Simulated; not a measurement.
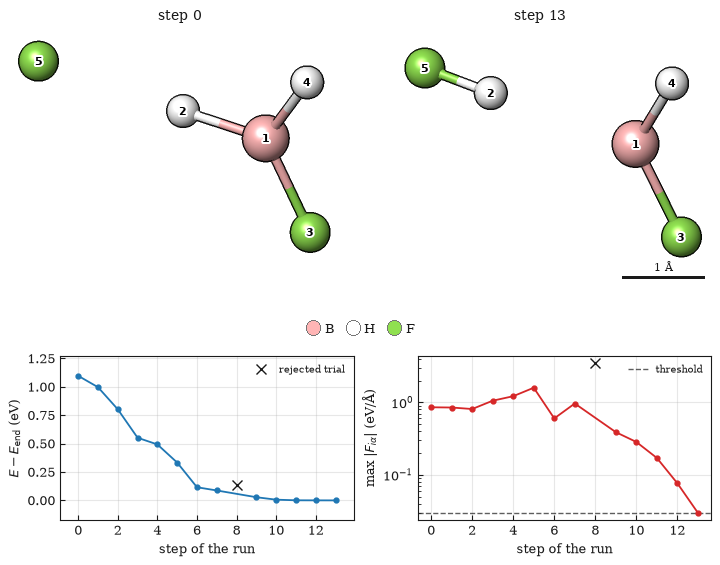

First and last geometry of a relaxation of BH2F2 (multiplicity 2), with the history of the run. Style: ball-and-stick. Shown at a tilt.

The run was meant to prepare an end point of a later path (reaction) calculation, from a guessed geometry; whether the relaxed structure still is that end point isn't judged here.

Computed with UKS revPBE/def2-mTZVP. Set-up: collinear spin; force threshold 0.03 eV/Å; at most 50 steps.

What do the curves and the structures tell?

Answer. It converged. The atom that moves furthest after the best rigid fit is H2 (0.76 Å). Largest moves by element: H 0.76 Å, F 0.39 Å, B 0.15 Å. Near-neighbour distances that change, for instance: H2–F5 2.106 → 0.960 Å, B1–H2 1.204 → 2.108 Å, B1–F3 1.321 → 1.312 Å. New bonds form, among them: H2–F5 (2.11 → 0.96 Å). Bonds break, among them: B1–H2 (1.20 → 2.11 Å). Bond angles that change, for instance: F3–B1–H4 120.6° → 123.1°. Over 12 accepted moves (13 points after the start) the energy falls by 1.097 eV. Largest force component: 0.86 eV/Å at the start, 0.03 eV/Å at the end. The line search rejected the trial step at point 8 of the run, counted from 0. The run took 16 s on 1 thread of Intel(R) Xeon(R) 6975P-C (Granite Rapids) (shared host), peak memory 0.13 GiB.
